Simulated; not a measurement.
## Electronic structure of Cs2VIrC6N6 in real space

Cs2VIrC6N6, 64 atoms, a = 10.48 Å, b = 10.48 Å, c = 10.48 Å, α = 90.00°, β = 90.00°, γ = 90.00°.

Space group Fm-3m; a structure generated by program, which may or may not match a known phase; spin-polarised.

The calculation used DFT PBE, scalar-relativistic, plane waves, PAW.

The density is the valence pseudo-density of a PAW calculation; it isn't the true density close to the nuclei.

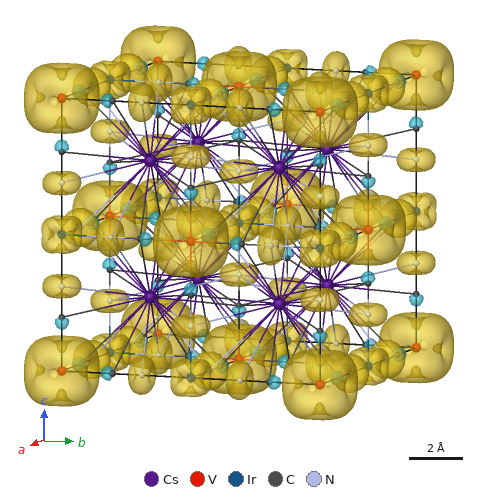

Figure 1. Isosurfaces of the spin density at +0.02 (yellow) and −0.02 e/Å³ (cyan), seen slightly off an axis. Sticks mark near contacts.

**Which atoms carry the moments, and with what signs?**

The spin density sits on V: +1.0 μB (×4) in one cell of 64 atoms, with smaller moments on other sites: Ir (up to +0.07 μB): parallel moments, as they must be, since the calculation's own cell holds one magnetic site. The cell of the calculation (16 atoms) carries 2.0 μB of net spin moment.

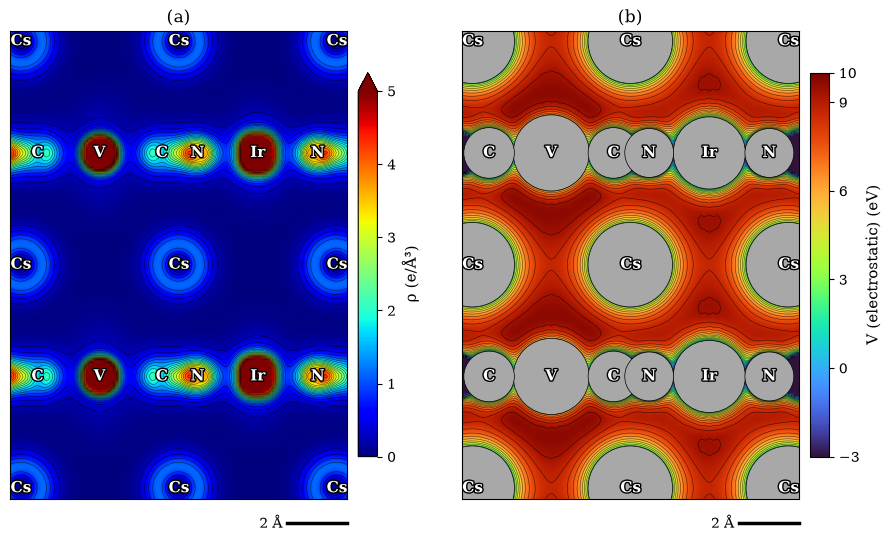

Figure 2. (a) valence pseudo-density; (b) electrostatic potential (local pseudopotential plus Hartree) felt by an electron on the (011) plane of the conventional cell. Grey discs cover the atomic cores in the potential map.

**Read the bonding off the picture.**

The section cuts through Cs, V, Ir, C and N sites. C–N (1.19 Å): ρ is about 3.3 e/Å³ halfway. Ir–N (1.99 Å): ρ at the midpoint is about 0.9 e/Å³. V–C (2.06 Å): ρ is about 0.58 e/Å³ halfway. Cs–C (3.75 Å): ρ is about 0.04 e/Å³ halfway. Cs–N (3.76 Å): ρ at the midpoint is about 0.03 e/Å³. Between the atoms the lowest density in this plane is 0.004 e/Å³. Outside the cores the potential energy rises away from the atoms and is highest about 1.6 Å from the nearest atoms; its zero is arbitrary.

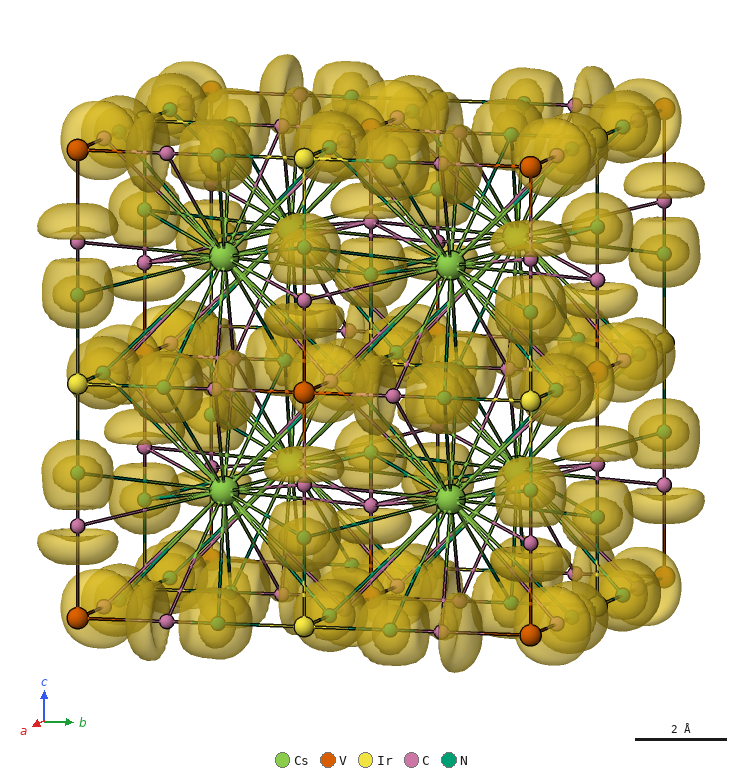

Figure 3. Isosurface of the electron localisation function at 0.75 (yellow), seen at an oblique angle. Only the valence region is drawn (cores and ρ < 0.01 e/Å³ removed). Sticks mark near contacts.

**Where are the electrons localised?**

The surface consists of 24 lobes of the valence shell of C pointing towards V (polar bonds) and 24 regions on N in which the atom's valence shell and bonds are merged, counted in one cell of 64 atoms. Any copies at cell faces, edges or corners count once. Along the contacts the grid gives the following. C–N (1.19 Å): the ELF peaks at about 0.85 between the atoms. Ir–N (1.99 Å): the ELF peaks at about 0.90 in the valence shell of N, 0.6 Å from its nucleus, and is about 0.20 at the midpoint.

**Metal or insulator at this level of theory?**

It is gapless in this calculation (a metal or semimetal); semilocal functionals without U, or without the true magnetic order, often close the gap of such compounds.

The run behind this (16 atoms in its input, 3 SCF iterations) took 3.1 min on one thread of Intel Xeon Platinum 8259CL (Skylake/Cascade Lake), with a peak memory of 1.7 GiB. The command was `dft run input.yaml --threads 1 --pin off --max-ram 2560MiB --backend cpu --events-out ev --progress --plain --runs-dir out`. The host was shared, so the time is rough. The program was a development build.
